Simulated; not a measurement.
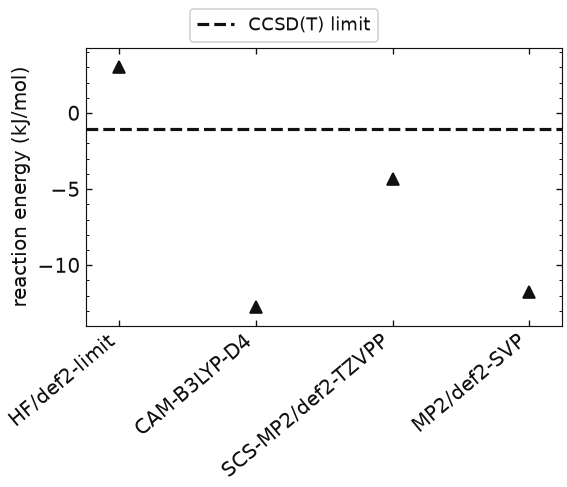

Electronic reaction energy of NaHS ([Na][SH]) + HF (F) → NaF ([F][Na]) + H₂S (S) (SMILES in brackets) at several levels (functionals in def2-TZVPP unless a basis is named), isolated molecules at PBE0-D4 triple-zeta geometries, minima by their frequencies, no zero-point or thermal terms. The line is frozen-core CCSD(T) at the basis limit (MP2 extrapolated from triple and quadruple zeta, plus CCSD(T) less MP2 in a smaller set). The distance of SCS-MP2/def2-TZVPP and MP2/def2-SVP to the limit includes basis error.

What do zero-point energy and temperature add?

Answer. Zero-point change −2.1 kJ/mol; at 298.15 K and 1 bar the CCSD(T) limit plus thermal terms gives an enthalpy of reaction of −4.4 and a free energy of −2.4 kJ/mol (harmonic PBE0-D4 modes, ideal gas).

Give the values.

Answer.
| level | kJ/mol | less CCSD(T) limit |
| --- | --- | --- |
| HF/def2-limit | 3.0 | 4.1 |
| CAM-B3LYP-D4 | −12.7 | −11.7 |
| SCS-MP2/def2-TZVPP | −4.3 | −3.3 |
| MP2/def2-SVP | −11.8 | −10.7 |
| CCSD(T) limit | −1.0 | 0.0 |

Note: outer-core shells are correlated without core-valence functions, which makes the correlated values less sure.
